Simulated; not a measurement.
## Single-point calculation, with input and output: GaS$_{3}$

System: GaS$_{3}$ (4 atoms in the cell).
Method: DFT PBE, scalar-relativistic, plane waves, PAW, no spin polarisation.

The structure was made by a generator, so it may or may not be a known phase.

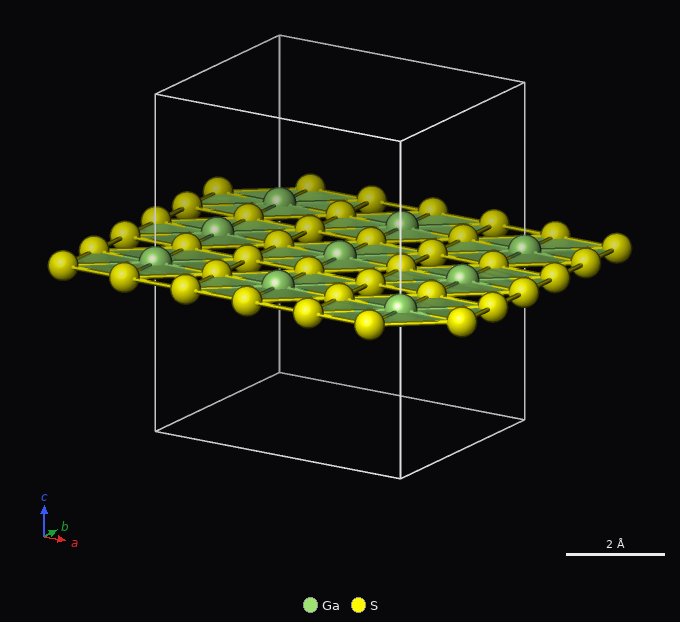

Fig. 1: The structure (polyhedral view of the 2 × 2 repeat of the cell, with the vacuum cut short, seen slightly off an axis; polyhedra are completed across the faces of the cell).

### Key numbers

| quantity | value |
| --- | --- |
| outcome | converged |
| space group (tolerance 0.01 Å) | P6/mmm (191) |
| electrons treated | 31 |
| free energy | −6465.1377 eV |
| Fermi energy | 6.955 eV |
| gap on the k-point mesh | none (metallic) |
| pressure | 105.13 GPa |
| largest force (length of the vector) | under 0.001 eV/Å |
| hardware | 1 thread of Intel Xeon (Granite Rapids), 176 GiB of memory available, shared host |
| wall time | 1.8 s |
| peak memory | 0.38 GiB |

The cell holds an odd number of electrons but the run has no spin polarisation, so it comes out as a metal.

### Input
```yaml
crystal:
  lattice:
    - [3.8428691, 0.0, 0.0]
    - [-1.92143455, 3.32802226, 0.0]
    - [0.0, 0.0, 7.26208943]
  atoms:
    - { symbol: Ga, position: [0.0, 0.0, 0.0] }
    - { symbol: S, position: [0.5, 0.0, 0.0] }
    - { symbol: S, position: [0.0, 0.5, 0.0] }
    - { symbol: S, position: [0.5, 0.5, 0.0] }
basis:
  ecutwfc: 420
kpoints:
  mp_grid: { grid: [6, 6, 4] }
hamiltonian:
  xc: pbe
scf:
  occupations: { method: gaussian, width: 0.1 }
  lower_state_search: "off"
output:
  forces: true
  stress: true
  eigenvalues: true
```

Launch command:
```bash
dft run input.yaml --threads 1 --pin off --max-ram 2560MiB --backend cpu --events-out ev --progress --plain --runs-dir out
```

### Output
```
Engine: dft, x86_64-unknown-linux-gnu
Pseudopotentials: kind: paw
Pseudopotential: Ga, paw, valence charge 13, recommended cutoff 420 eV (normal), Ga.paw
Pseudopotential: S, paw, valence charge 6, recommended cutoff 420 eV (normal), S.paw
Functional definition: PBE
  parameter kappa = 0.804
  parameter beta = 0.06672455060314922
  exchange = pbe_x(kappa = kappa, mu = beta*pi^2/3)
  correlation = pbe_c(beta = beta)
Crystal: 4 atoms, lattice volume = 92.876 Å³
Basis set: ecut = 420 eV, 1801 PW (Γ), exchange–correlation on 54×54×100 points (8 copies of the dense FFT grid, shifted against one another)
Bands: 20, of which v1, the nominal top of the filled ones, is band 16 counted from 1 (15 counted from 0)
Symmetry: 24 space group operations
Space group: P6/mmm (ITA 191), of the structure as read, at distance tolerance 4.5e-5 Å
k-points: 21 of 144
Non-local potential: Ga, projectors of the file, l = 0: 2, l = 1: 2, l = 2: 3, l = 3: 1
Non-local potential: S, projectors of the file, l = 0: 2, l = 1: 2, l = 2: 2
PAW form: soft (Blöchl's): semilocal exchange-correlation on the pseudo side does not see the compensation charge
PAW one-centre angular grid: Ga, 590 points (default); XC on 64 Gauss nodes
PAW one-centre angular grid: S, 110 points (default); XC on 64 Gauss nodes
Initial density: superposition of atomic densities (neutral atoms: chi_scale 0, normalization atom), corrected by the library's trained network
Initial wavefunctions: pseudopotential atomic-orbital guess
Functional: x = pbe(κ = 0.804, μ = 0.2195149727645171), c = pbe(β = 0.06672455060314922)
SCF iter   1: F=—  HF=-6465.310060 eV  |F-HF|=—  |Δ(HF+E_count)|=         —  Δρ=1.60e-2  dr2=4.86e-1  ethr=1.77e-3  ⟨swp⟩=8.9  Hψ=2982  notcnv=0
preconditioner: auto → LDOS  [insulator: Δε(μ)=0.317 eV  Ē_g=15.231 eV  σ=0.100 eV  W_gap=0.85  n_scr=22 (ndim 8)  ℏωp=21.5 eV  f_vac=0.486  D(μ)=0.71/eV (n_scr^D=2)  ε∞_Penn≈3.0  β→1.0]
SCF iter   2: F=—  HF=-6465.166381 eV  |F-HF|=—  |Δ(HF+E_count)|=   1.44e-1  Δρ=9.23e-3  dr2=1.28e-1  ethr=1.57e-3  ⟨swp⟩=3.8  Hψ=1144  notcnv=0  defer=7
SCF iter   3: F=—  HF=-6465.137665 eV  |F-HF|=—  |Δ(HF+E_count)|=   2.87e-2  Δρ=1.37e-3  dr2=4.25e-3  ethr=4.14e-4  ⟨swp⟩=2.3  Hψ=728  notcnv=0  defer=7
SCF iter   4: F=—  HF=-6465.137594 eV  |F-HF|=—  |Δ(HF+E_count)|=   7.09e-5  Δρ=6.44e-4  dr2=2.58e-4  ethr=1.37e-5  ⟨swp⟩=2.0  Hψ=762  notcnv=0  defer=7
SCF iter   5: F=—  HF=-6465.137574 eV  |F-HF|=—  |Δ(HF+E_count)|=   2.03e-5  Δρ=1.65e-4  dr2=1.01e-4  ethr=8.32e-7  ⟨swp⟩=2.6  Hψ=754  notcnv=0  defer=7
SCF iter   6: F=—  HF=-6465.137584 eV  |F-HF|=—  |Δ(HF+E_count)|=   9.69e-6  Δρ=6.17e-5  dr2=1.82e-5  ethr=3.27e-7  ⟨swp⟩=1.8  Hψ=520  notcnv=0  defer=7
SCF iter   7: F=—  HF=-6465.137713 eV  |F-HF|=—  |Δ(HF+E_count)|=   1.29e-4  Δρ=1.36e-5  dr2=6.50e-7  ethr=5.86e-8  ⟨swp⟩=2.2  Hψ=541  notcnv=0  defer=7
SCF iter   8: F=—  HF=-6465.137714 eV  |F-HF|=—  |Δ(HF+E_count)|=   8.05e-7  Δρ=1.10e-5  dr2=4.09e-7  ethr=3.23e-10  ⟨swp⟩=10.8  Hψ=2669  notcnv=0
SCF iter   9: F=-6465.137714 eV  HF=-6465.137714 eV  |F-HF|=2.01e-9  |Δ(HF+E_count)|=   3.14e-8  Δρ=1.55e-6  dr2=6.66e-9  ethr=3.23e-10  ⟨swp⟩=4.5  Hψ=2080  notcnv=0
SCF 1 converged in 9 iterations: F = -6465.137714 eV  dr2 = 6.66e-9
  greatest PAW one-centre occupation: 0.996 electrons in one spin orbital (limit 2), on the Ga atom at site 0 (counted from 0), in its partial waves of l = 2
```

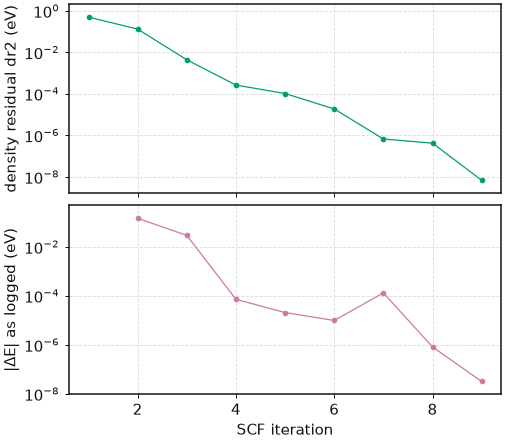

Fig. 2: Convergence of the self-consistent field: density residual dr2 and size of the energy change against the SCF iteration. The residual falls at every step.

```
SCF converged after 9 iterations
Free energy (F): -6465.137714 eV
Harris-Foulkes:  -6465.137714 eV  (|F-HF|=2.01e-9)
Internal energy: -6465.123798 eV  (E = F + TS)
E sigma→0 (E₀):  -6465.130756 eV
Entropy (-TS):   -0.013916 eV (-3.479 meV/atom)
Fermi energy:    6.954606 eV
--- Per-component energies (eV) ---
  E_band       = -199.023588
  E_kinetic    = 526.577114
  E_local      = -6452.518077  (includes V_loc(G=0)·N_el)
  E_nonlocal   = 516.518078
  E_hartree    = 2994.260382
  E_xc         = -390.609391
  E_vxc        = -359.996826  (∫ρ·V_xc dr)
  E_paw        = -3787.122821  (= ΣΔE_a)
  E_vpaw       = -418.118982  (= ΣTr[D̂ρ^β])
  E_aug_tail   = -0.000109  (compensation charges beyond the density's cutoff)
  E_ewald      = 127.771027
  E_smearing   = -0.013916  (= −TS)
  E_closure    = 0.000000  (closes the sum)
  Σ components = -6465.137714   (vs F -6465.137714, Δ=0.00e0)
--- Forces (eV/Å), atoms counted from 1 ---
  atom   1  Ga     0.00000000     0.00000000     0.00000000
  atom   2  S     -0.00000000    -0.00000000     0.00000000
  atom   3  S      0.00000000    -0.00000000     0.00000000
  atom   4  S     -0.00000000     0.00000000     0.00000000
  max |Σ_I F_I| component: 5.26e-31 eV/Å
--- Stress (GPa, compression-positive) ---
      157.823251      -0.000000       0.000000
       -0.000000     157.823251      -0.000000
        0.000000      -0.000000      -0.245310
  P = ⅓ Tr σ = 105.1337 GPa (1051.337 kbar)
--- Band table (eV; the first three rows and the last of 21) ---
  k-point 0: bands = ["-19.2848", "-13.0630", "-13.0630", "-11.3764", "-11.3764", "-10.9899", "-9.6516", "-6.9407", "-6.9407", "-4.8696", "-4.2367", "-4.2367", "0.3342", "5.0669", "5.0669", "6.3985", "8.0654", "10.0236", "10.5929", "10.5929"]
  k-point 1: bands = ["-19.2848", "-13.0630", "-13.0630", "-11.3764", "-11.3764", "-10.9899", "-9.6516", "-6.9407", "-6.9407", "-4.8710", "-4.2367", "-4.2367", "0.3351", "5.0665", "5.0665", "6.6429", "8.0646", "9.0610", "10.5905", "10.5905"]
  k-point 2: bands = ["-19.2849", "-13.0630", "-13.0630", "-11.3764", "-11.3764", "-10.9899", "-9.6516", "-6.9407", "-6.9407", "-4.8723", "-4.2368", "-4.2368", "0.3361", "5.0661", "5.0661", "7.0551", "8.0635", "8.2211", "10.5881", "10.5881"]
  k-point 20: bands = ["-15.9323", "-15.9323", "-13.8913", "-12.1868", "-12.1868", "-11.4497", "-11.4497", "-9.8541", "-3.0880", "-3.0880", "-1.0553", "-1.0553", "1.0794", "1.9701", "5.7915", "8.4134", "8.4134", "10.1233", "10.9224", "11.6113"]
```

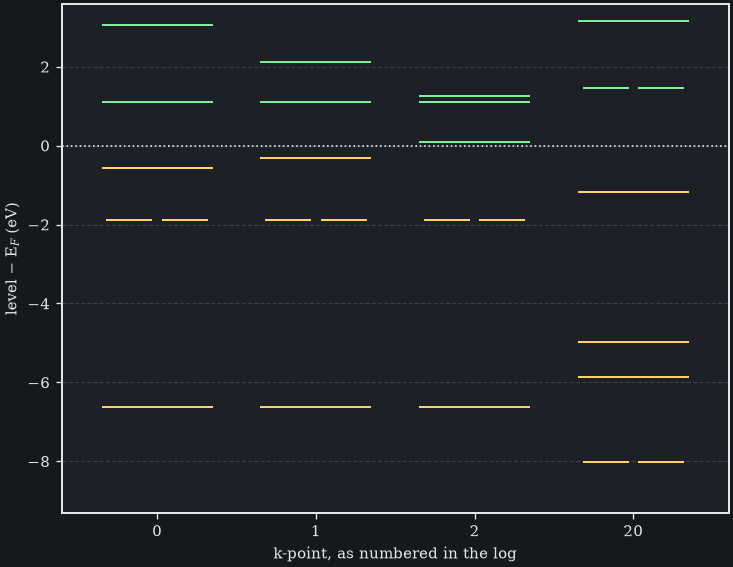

Fig. 3: Kohn–Sham levels near the Fermi level (dotted) at the few k-points that the log prints; levels within 0.02 eV of each other stand side by side. The system is metallic on the full mesh.
